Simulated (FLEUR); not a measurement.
# 1 ML Co on Ta(110), 1 substrate layers: from one collinear state to anisotropy, exchange couplings, spiral energies and Dzyaloshinskii–Moriya interaction

One state of 1 ML Co on Ta(110), 1 substrate layers is converged without symmetry. Force theorems then give its anisotropy, exchange couplings, spiral energies and Dzyaloshinskii–Moriya interaction.

Program: FLEUR MaX-R8.1. Level of theory: LDA (VWN); all-electron FLAPW film, Dirac cores, scalar-relativistic bands. Results are calculated unless marked as measured.

## (1) The starting structure

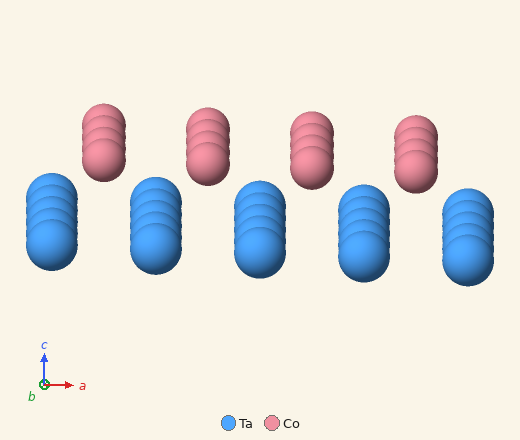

The cell as given, nearly edge on (tantalum blue, cobalt pink). 4×4×1 cells are drawn. Some periodic images of atoms are drawn too.

The cell holds 2 atoms: 1 Ta and 1 Co. Its edges and angles: a = 2.860 Å, b = 2.860 Å, c = 16.111 Å, α = 90.0°, β = 90.0°, γ = 109.5°. Pseudomorphic film on a typed substrate lattice, hard-sphere layer spacings, unrelaxed. Vacuum lies along c.

As a file:

```xyz
2
Lattice="1.6513 -2.3353 0.0000 1.6513 2.3353 0.0000 0.0000 0.0000 16.1109" Properties=species:S:1:pos:R:3
Ta    0.0000    0.0000    7.0000
Co    1.6513    0.0000    9.1109
```

The settings of this session are cheaper than careful work needs (see the inputs), so it shows what such settings give, not the properties of the crystal.

## (2) The magnetic state

The force theorems are single passes in this state's potential, so it has to be converged first.

No symmetry is used, so that later steps may turn the spins freely; k and −k are joined. FLEUR takes the sheet as a true film: the images along c are dropped, heights are typed in bohr, and the vacuum on both sides is semi-infinite. inpgen writes inp.xml from crystal.txt; cutoffs, mixing, functional, smearing and local orbitals are then set in the file. The k list scf (kpts.xml, not shown) is a Γ-centred 6×6×1 mesh; where the ranks do not divide the number of points, some are split in two of half the weight.

Contents of inp.xml:

```
<?xml version="1.0" encoding="UTF-8" standalone="no"?>
<fleurInput fleurInputVersion="0.39">
   <comment>
      TaCo
   </comment>
   <calculationSetup>
      <cutoffs Kmax="3.6" Gmax="10.8" GmaxXC="10.8" numbands="0"/>
      <scfLoop itmax="120" minDistance="0.00002" maxIterBroyd="15" imix="Anderson" alpha="0.03" precondParam="0.0" spinf="2.0" sdNocoIR="T"/>
      <coreElectrons ctail="F" frcor="F" kcrel="0" coretail_lmax="0"/>
      <xcFunctional name="vwn" relativisticCorrections="F"/>
      <magnetism jspins="2" l_noco="F" l_ss="F">
         <qss>0.0 0.0 0.0</qss>
         <mtNocoParams l_mperp="F" l_mtNocoPot="F" l_relaxSQA="F" mag_mixing_scheme="0" mix_RelaxWeightOffD="1.0" l_constrained="F" mix_constr="1.0"/>
         <sourceFreeMag l_sourceFree="F" l_scaleMag="F" mag_scale="1.0"/>
      </magnetism>
      <soc l_soc="F" theta="0.0" phi="0.0" spav="F"/>
      <expertModes spex="0" secvar="F"/>
      <geometryOptimization l_f="F" forcealpha="1.0" forcemix="BFGS" epsdisp="0.00001" epsforce="0.00001"/>
      <ldaU l_linMix="F" mixParam="0.05" spinf="1.0"/>
   </calculationSetup>
   <cell>
      <bzIntegration valenceElectrons="44.0" mode="hist" fermiSmearingEnergy="0.00183747">
         <kPointListSelection listName="scf"/>
         <xi:include xmlns:xi="http://www.w3.org/2001/XInclude" href="kpts.xml"> </xi:include>
      </bzIntegration>
      <xi:include xmlns:xi="http://www.w3.org/2001/XInclude" href="sym.xml"> </xi:include>
      <filmLattice scale="1.0" dVac="9.61" dTilda="12.11">
         <bravaisMatrixFilm>
            <row-1>    3.1204669550294879    -4.4130074989117691</row-1>
            <row-2>    3.1204669550294879     4.4130074989117691</row-2>
         </bravaisMatrixFilm>
         <vacuumEnergyParameters vacuum="1" spinUp="-.25" spinDown="-.25"/>
         <vacuumEnergyParameters vacuum="2" spinUp="-.25" spinDown="-.25"/>
      </filmLattice>
   </cell>
   <atomSpecies>
      <species name="Tantalum (Ta)" element="Ta" atomicNumber="73">
         <mtSphere radius="2.41" gridPoints="797" logIncrement="0.017"/>
         <atomicCutoffs lmax="10" lnonsphr="8"/>
         <electronConfig flipSpins="F">
            <coreConfig>(1s1/2) (2s1/2) (2p1/2) (2p3/2) (3s1/2) (3p1/2) (3p3/2) (4s1/2) (3d3/2) (3d5/2) (4p1/2) (4p3/2) (4d3/2) (4d5/2)</coreConfig>
            <valenceConfig>(5s1/2) (5p1/2) (5p3/2) (6s1/2) (4f5/2) (4f7/2) (5d3/2) (5d5/2)</valenceConfig>
            <stateOccupation state="(5d3/2)" spinUp="0.600000" spinDown="0.600000"/>
            <stateOccupation state="(5d5/2)" spinUp="0.900000" spinDown="0.900000"/>
         </electronConfig>
         <energyParameters s="6" p="6" d="5" f="5"/>
         <lo type="SCLO" l="0" n="5" eDeriv="0"/>
         <lo type="SCLO" l="1" n="5" eDeriv="0"/>
         <lo type="SCLO" l="3" n="4" eDeriv="0"/>
      </species>
      <species name="Cobalt (Co2.000" element="Co" atomicNumber="27">
         <mtSphere radius="2.41" gridPoints="797" logIncrement="0.015"/>
         <atomicCutoffs lmax="10" lnonsphr="8"/>
         <electronConfig flipSpins="F">
            <coreConfig>(1s1/2) (2s1/2) (2p1/2) (2p3/2)</coreConfig>
            <valenceConfig>(3s1/2) (3p1/2) (3p3/2) (4s1/2) (3d3/2) (3d5/2)</valenceConfig>
            <stateOccupation state="(3d3/2)" spinUp="1.5" spinDown="1.3"/>
            <stateOccupation state="(3d5/2)" spinUp="3.0" spinDown="1.2"/>
         </electronConfig>
         <energyParameters s="4" p="4" d="3" f="4"/>
         <lo type="SCLO" l="0" n="3" eDeriv="0"/>
         <lo type="SCLO" l="1" n="3" eDeriv="0"/>
      </species>
   </atomSpecies>
   <atomGroups>
      <atomGroup species="Tantalum (Ta)">
         <filmPos label="                   1">.0000000000 .0000000000 -1.9945265588</filmPos>
         <force calculate="T" relaxXYZ="TTT"/>
         <nocoParams  alpha="0.0" beta="0.0"/>
      </atomGroup>
      <atomGroup species="Cobalt (Co2.000">
         <filmPos label="                   2">1.000/2.000 1.000/2.000 1.9945265588</filmPos>
         <force calculate="T" relaxXYZ="TTT"/>
         <nocoParams  alpha="0.0" beta="0.0"/>
      </atomGroup>
   </atomGroups>
   <output dos="F" band="F" slice="F">
      <bandDOS minEnergy="-.5*Htr" maxEnergy="0.5*Htr" sigma="0.015" storeEVData="T"/>
      <plotting iplot="0" polar="F">
         <plot TwoD="T" vec1="  1.0  0.0  0.0" vec2="  0.0  1.0  0.0" vec3="  0.0  0.0  1.0" zero="  0.0  0.0 -0.5" file="plot"/>
      </plotting>
      <moessbauerParams electricFieldGradient="F" isomerShift="F" coreHyperfine="F" valenceHyperfine="F"/>
   </output>
</fleurInput>
```

Contents of crystal.txt:

```
TaCo
&input film=T cartesian=F /
1.65128000000  -2.33526300000  0.00000000000
1.65128000000  2.33526300000  0.00000000000
0.00000000000  0.00000000000  1.00000000000
1.8897261246
1.0 1.0 1.0

2
73 0.00000000000  0.00000000000  -1.99452655875
27 0.50000000000  0.50000000000  1.99452655875 : 2.000

&kpt div1=6 div2=6 div3=1 gamma=T /
```

The run is started by

```console
$ OMP_NUM_THREADS=1 inpgen -f crystal.txt -nosym -noco > inpgen.log  # inp.xml is then edited as shown
$ OMP_NUM_THREADS=1 mpirun -n 4 fleur_MPI > fleur.log
```

Output:

```text
Welcome to FLEUR        (www.flapw.de)
      MaX-Release 8.1          (www.max-centre.eu)

 ========== k-point set info ==========
 Selected k-point list: scf
 k-point list type: mesh
 0 x 0 x 0
 Number of k points: 20

 ------------Calculation Setup---------------------------
 Number of MPI-tasks      :            4
 Number of PE/node        :            4
 Number of OMP-threads    :            1
 k-points in parallel     :            4
 pe's per k-point         :            1
 No of k-point loops      :            5
 Eigenvalue solver        :       lapack
 Number of basis functions:          316
 Approximate size of matrices (H+S) per k-point:         0.003 GB
 --------------------------------------------------------
 Iteration:     1   Distance:      14.10861864 me/bohr^3
 Iteration:     2   Distance:      13.48327694 me/bohr^3
 Iteration:     3   Distance:       8.60600152 me/bohr^3
 Iteration:     4   Distance:       7.47752118 me/bohr^3
 Iteration:     5   Distance:       6.81116250 me/bohr^3
 Iteration:     6   Distance:       3.16721180 me/bohr^3
 Iteration:     7   Distance:       2.65842827 me/bohr^3
 Iteration:     8   Distance:       1.42086176 me/bohr^3
 Iteration:     9   Distance:       1.34521411 me/bohr^3
 Iteration:    10   Distance:       0.69431023 me/bohr^3
[... 18 iterations left out ...]
 Iteration:    29   Distance:       0.00121288 me/bohr^3
 Iteration:    30   Distance:       0.00051284 me/bohr^3
 Iteration:    31   Distance:       0.00099190 me/bohr^3
 Iteration:    32   Distance:       0.00084935 me/bohr^3
 Iteration:    33   Distance:       0.00069247 me/bohr^3
 Iteration:    34   Distance:       0.00036238 me/bohr^3
 Iteration:    35   Distance:       0.00020807 me/bohr^3
 Iteration:    36   Distance:       0.00017221 me/bohr^3
 Iteration:    37   Distance:       0.00007049 me/bohr^3
 Iteration:    38   Distance:       0.00001647 me/bohr^3

 ********************************************************************
 Run finished successfully
 Stop message:
   all done
 ********************************************************************

--- out.xml (last complete iteration) ---
<iteration numberForCurrentRun="   38" overallNumber="   38">
         [... left out ...]
         <bandgap value="0.0000000000" units="eV"/>
         <sumValenceSingleParticleEnergies value="-50.3940709905" units="Htr"/>
         <FermiEnergy value="-0.1618406458" units="Htr"/>
         <valenceDensity>
            <mtCharges spin="1">
               <mtCharge atomType="1" total="12.2396325" s="1.1539113" p="3.0097050" d="1.0766626" f="6.9972541"/>
               <mtCharge atomType="2" total="8.8046892" s="1.2207161" p="3.1177047" d="4.4597267" f="0.0051104"/>
            </mtCharges>
            <mtCharges spin="2">
               <mtCharge atomType="1" total="12.1891381" s="1.1563629" p="3.0090590" d="1.0248757" f="6.9971152"/>
               <mtCharge atomType="2" total="7.1462313" s="1.2098805" p="3.1238439" d="2.8056345" f="0.0054729"/>
            </mtCharges>
            <spinDependentCharge spin="1" total="22.8689784" interstitial="1.6682211" mtSpheres="21.0443217" vacuum1="0.0392199" vacuum2="0.1172157"/>
            <spinDependentCharge spin="2" total="21.1310218" interstitial="1.6629240" mtSpheres="19.3353694" vacuum1="0.0408882" vacuum2="0.0918402"/>
            <totalCharge value="44.0000002049"/>
         </valenceDensity>
         [... left out ...]
         <allElectronCharges>
            <spinDependentCharge spin="1" total="50.8689784" interstitial="1.6682230" mtSpheres="49.0443198" vacuum1="0.0392199" vacuum2="0.1172157"/>
            <spinDependentCharge spin="2" total="49.1310218" interstitial="1.6629259" mtSpheres="47.3353675" vacuum1="0.0408882" vacuum2="0.0918402"/>
            <totalCharge value="100.0000002052"/>
         </allElectronCharges>
         <magneticMomentsInMTSpheres units="muBohr">
            <globalMagMoment atomType="1" vec="0.00000   0.00000   0.05049"/>
            <localMagMoment atomType="1" vec="0.00000   0.00000   0.05049"/>
            <globalMagMoment atomType="2" vec="0.00000   0.00000   1.65846"/>
            <localMagMoment atomType="2" vec="0.00000   0.00000   1.65846"/>
         </magneticMomentsInMTSpheres>
         <moessbauerParams unitsHFF="kG" unitsIS="e/bohr^3" unitsEFG="Htr/bohr^2">
         </moessbauerParams>
         <totalEnergy value="   -17007.9666351654" units="Htr">
            <sumOfEigenvalues value="   -10406.9914077766">
               <coreElectrons value="-10356.5973367861"/>
               <valenceElectrons value="-50.3940709905"/>
            </sumOfEigenvalues>
            <densityCoulombPotentialIntegral value="-28861.2271555260"/>
            <densityEffectivePotentialIntegral value="-29346.1591828135"/>
            <chargeDenXCDenIntegral value="-365.5011369654"/>
            <FockExchangeEnergyValence value="0.0000000000"/>
            <FockExchangeEnergyCore value="0.0000000000"/>
            <atomTypeDependentContributions atomType="1">
               <electronNucleiInteractionDifferentMTs value="19452.3622666238"/>
               <MadelungTerm value="-28.5511184685"/>
            </atomTypeDependentContributions>
            <atomTypeDependentContributions atomType="2">
               <electronNucleiInteractionDifferentMTs value="1665.8971921961"/>
               <MadelungTerm value="-4.2091181856"/>
            </atomTypeDependentContributions>
            <tkbTimesEntropy value="0.0012503610"/>
            <freeEnergy value="-17007.9678855264"/>
            <extrapolationTo0K value="-17007.9672603459"/>
         </totalEnergy>
         <densityConvergence units="me/bohr^3">
            <chargeDensity spin="1" distance="0.0000071585"/>
            <chargeDensity spin="2" distance="0.0000131013"/>
            <overallChargeDensity distance="0.0000132108"/>
            <spinDensity distance="0.0000164698"/>
         </densityConvergence>
      </iteration>
```

The job ended after 68 s (4 MPI ranks of Arm Neoverse V1, shared host; peak memory 0.81 GiB; 4.5 min of CPU time).

Spin moment in the muffin-tin sphere by atom:

```tsv
atom	spin moment in the muffin-tin sphere (μB)
Ta1	0.05
Co2	1.66
```

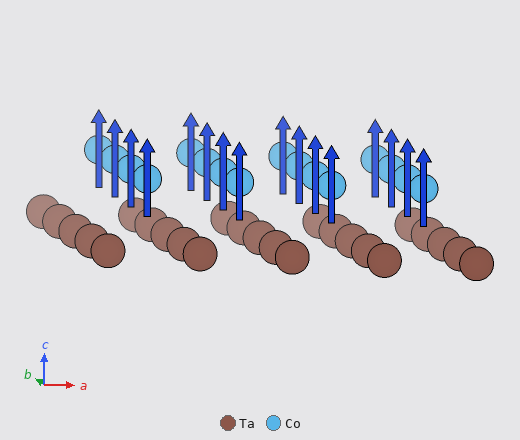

Spin moment in the muffin-tin sphere as arrows, the longest 1.66 μB. Up and down stand for the sign. Arrows give size and sign along the axis of quantisation, drawn up and down the page. 4×4×1 cells are drawn. Some periodic images of atoms are drawn too.

This step gave:

| Property | Result |
| --- | --- |
| free energy | -462810.3834 eV |
| program's band gap on this mesh (in a metal only a level spacing) | 0 eV |
| magnetization | 1.738 μB |
| final state | ferromagnetic |

After 38 cycles the largest moment stands at 1.66 μB.

## (3) Anisotropy by the force theorem

Anisotropy is a small difference, so it is taken from sums over occupied states at a frozen potential, where most errors cancel.

One pass with spin–orbit coupling for each direction, from the saved density. The k list mae (kpts.xml, not shown) is a Γ-centred 24×24×1 mesh.

Edit inp.xml of step 2 so:

```diff
@@ -6,4 +6,4 @@
    <calculationSetup>
-      <cutoffs Kmax="3.6" Gmax="10.8" GmaxXC="10.8" numbands="0"/>
-      <scfLoop itmax="120" minDistance="0.00002" maxIterBroyd="15" imix="Anderson" alpha="0.03" precondParam="0.0" spinf="2.0" sdNocoIR="T"/>
+      <cutoffs Kmax="3.6" Gmax="10.8" GmaxXC="10.8" numbands="92"/>
+      <scfLoop itmax="1" minDistance="0.00002" maxIterBroyd="15" imix="Anderson" alpha="0.03" precondParam="0.0" spinf="2.0" sdNocoIR="T"/>
       <coreElectrons ctail="F" frcor="F" kcrel="0" coretail_lmax="0"/>
@@ -15,3 +15,3 @@
       </magnetism>
-      <soc l_soc="F" theta="0.0" phi="0.0" spav="F"/>
+      <soc l_soc="T" theta="0.0" phi="0.0" spav="F"/>
       <expertModes spex="0" secvar="F"/>
@@ -22,3 +22,3 @@
       <bzIntegration valenceElectrons="44.0" mode="hist" fermiSmearingEnergy="0.00183747">
-         <kPointListSelection listName="scf"/>
+         <kPointListSelection listName="mae"/>
          <xi:include xmlns:xi="http://www.w3.org/2001/XInclude" href="kpts.xml"> </xi:include>
@@ -83,2 +83,5 @@
    </output>
+   <forceTheorem>
+      <MAE theta="0.0 1.5707963 1.5707963 0.5235988 1.0471976" phi="0.0 0.0 1.5707963 0.0 0.0"/>
+   </forceTheorem>
 </fleurInput>
```

The run is started by

```console
$ OMP_NUM_THREADS=1 mpirun -n 4 fleur_MPI -warn_only > fleur.log
```

Output:

```text
[banner, memory and clock lines left out]
Welcome to FLEUR        (www.flapw.de)
      MaX-Release 8.1          (www.max-centre.eu)

 ========== k-point set info ==========
 Selected k-point list: mae
 k-point list type: mesh
 0 x 0 x 0
 Number of k points: 576

 [... set-up left out ...]
 ********************************************************************
 Run finished successfully
 Stop message:
   Forcetheorem MAE
 ********************************************************************

--- out.xml (force theorem) ---
<Forcetheorem_MAE Angles="5" units="Htr">
            <Angle theta="0.0000000" phi="0.0000000" ev-sum="-50.423092558"/>
            <Angle theta="1.5707963" phi="0.0000000" ev-sum="-50.423068245"/>
            <Angle theta="1.5707963" phi="1.5707963" ev-sum="-50.423095551"/>
            <Angle theta="0.5235988" phi="0.0000000" ev-sum="-50.423086621"/>
            <Angle theta="1.0471976" phi="0.0000000" ev-sum="-50.423074500"/>
         </Forcetheorem_MAE>
```

Run time: 2.6 min. Hardware: 4 MPI ranks; peak memory 1.4 GiB.

Anisotropy energies, by row:

```tsv
axis	x	y	z	band energy less the first axis' (meV a cell)
z	0	0	1	0
x	1	0	0	0.6616
y	0	1	0	-0.08144
30 degrees from z toward x	0.5	0	0.866	0.1616
60 degrees from z toward x	0.866	0	0.5	0.4914
```

Shape anisotropy is not in these numbers.

## (4) Cone spirals

A narrow cone is a small rotation, for which the force theorem holds; spirals of any q fit in this cell.

All spins tilt by 10° and precess with wavevector q. The points are the irreducible ones of a 6×6×1 mesh. The k list spirals (kpts.xml, not shown) is a Γ-centred 24×24×1 mesh.

Edit inp.xml of step 3 so:

```diff
@@ -6,3 +6,3 @@
    <calculationSetup>
-      <cutoffs Kmax="3.6" Gmax="10.8" GmaxXC="10.8" numbands="92"/>
+      <cutoffs Kmax="3.6" Gmax="10.8" GmaxXC="10.8" numbands="0"/>
       <scfLoop itmax="1" minDistance="0.00002" maxIterBroyd="15" imix="Anderson" alpha="0.03" precondParam="0.0" spinf="2.0" sdNocoIR="T"/>
@@ -10,3 +10,3 @@
       <xcFunctional name="vwn" relativisticCorrections="F"/>
-      <magnetism jspins="2" l_noco="F" l_ss="F">
+      <magnetism jspins="2" l_noco="T" l_ss="T">
          <qss>0.0 0.0 0.0</qss>
@@ -15,3 +15,3 @@
       </magnetism>
-      <soc l_soc="T" theta="0.0" phi="0.0" spav="F"/>
+      <soc l_soc="F" theta="0.0" phi="0.0" spav="F"/>
       <expertModes spex="0" secvar="F"/>
@@ -22,3 +22,3 @@
       <bzIntegration valenceElectrons="44.0" mode="hist" fermiSmearingEnergy="0.00183747">
-         <kPointListSelection listName="mae"/>
+         <kPointListSelection listName="spirals"/>
          <xi:include xmlns:xi="http://www.w3.org/2001/XInclude" href="kpts.xml"> </xi:include>
@@ -68,3 +68,3 @@
          <force calculate="T" relaxXYZ="TTT"/>
-         <nocoParams  alpha="0.0" beta="0.0"/>
+         <nocoParams  alpha="0.0" beta="0.1745329"/>
       </atomGroup>
@@ -73,3 +73,3 @@
          <force calculate="T" relaxXYZ="TTT"/>
-         <nocoParams  alpha="0.0" beta="0.0"/>
+         <nocoParams  alpha="0.0" beta="0.1745329"/>
       </atomGroup>
@@ -84,3 +84,17 @@
    <forceTheorem>
-      <MAE theta="0.0 1.5707963 1.5707963 0.5235988 1.0471976" phi="0.0 0.0 1.5707963 0.0 0.0"/>
+      <spinSpiralDispersion>
+         <q>0.00000000 0.00000000 0.00000000</q>
+         <q>0.00000000 0.16666667 0.00000000</q>
+         <q>0.00000000 0.33333333 0.00000000</q>
+         <q>0.00000000 0.50000000 0.00000000</q>
+         <q>0.16666667 0.16666667 0.00000000</q>
+         <q>0.16666667 0.33333333 0.00000000</q>
+         <q>0.16666667 0.50000000 0.00000000</q>
+         <q>0.16666667 -0.33333333 0.00000000</q>
+         <q>0.16666667 -0.16666667 0.00000000</q>
+         <q>0.33333333 0.33333333 0.00000000</q>
+         <q>0.33333333 0.50000000 0.00000000</q>
+         <q>0.33333333 -0.33333333 0.00000000</q>
+         <q>0.50000000 0.50000000 0.00000000</q>
+      </spinSpiralDispersion>
    </forceTheorem>
```

Output:

```text
[banner, memory and clock lines left out]
Welcome to FLEUR        (www.flapw.de)
      MaX-Release 8.1          (www.max-centre.eu)
 qss = 0 ; not a spin-spiral!

 ========== k-point set info ==========
 Selected k-point list: spirals
 k-point list type: mesh
 0 x 0 x 0
 Number of k points: 576

 [... set-up left out ...]
 ********************************************************************
 Run finished successfully
 Stop message:
   Forcetheorem:SpinSpiralDispersion
 ********************************************************************

--- out.xml (force theorem) ---
<Forcetheorem_SSDISP qvectors="13" units="Htr">
            <Entry q="1" ev-sum="-50.3938498"/>
            <Entry q="2" ev-sum="-50.3938206"/>
            <Entry q="3" ev-sum="-50.3937897"/>
            <Entry q="4" ev-sum="-50.3937643"/>
            <Entry q="5" ev-sum="-50.3938302"/>
            <Entry q="6" ev-sum="-50.3937907"/>
            <Entry q="7" ev-sum="-50.3937618"/>
            <Entry q="8" ev-sum="-50.3937682"/>
            <Entry q="9" ev-sum="-50.3937997"/>
            <Entry q="10" ev-sum="-50.3937546"/>
            <Entry q="11" ev-sum="-50.3937263"/>
            <Entry q="12" ev-sum="-50.3937290"/>
            <Entry q="13" ev-sum="-50.3936974"/>
         </Forcetheorem_SSDISP>
```

Wall time 11 min (4 MPI ranks); peak memory 1.3 GiB.

Spiral energies, by row:

```tsv
q1	q2	q3	band energy less that at q = 0 (meV a cell)
0	0	0	0
0	0.1667	0	0.7946
0	0.3333	0	1.635
0	0.5	0	2.327
0.1667	0.1667	0	0.5333
0.1667	0.3333	0	1.608
0.1667	0.5	0	2.395
0.1667	-0.3333	0	2.22
0.1667	-0.1667	0	1.363
0.3333	0.3333	0	2.591
0.3333	0.5	0	3.361
0.3333	-0.3333	0	3.287
0.5	0.5	0	4.147
```

(Continued in part 2 of 3.)

[Logs and program files are shortened in this print: banners, set-up blocks, solver, clock and traceback lines can be left out without a mark of their own.]

[Logs are printed without paths, hosts, clocks, repeated set-up lines and the standing remarks that a program may print on its own settings, such as how far it seeks lower states.]

[Hosts, paths, dates, database ids (printed as entryN), source tags and the programs' standing remarks are cut or masked in the printed files.]

[Where a cell is said to come from a database of computed structures, the database is the Materials Project.]
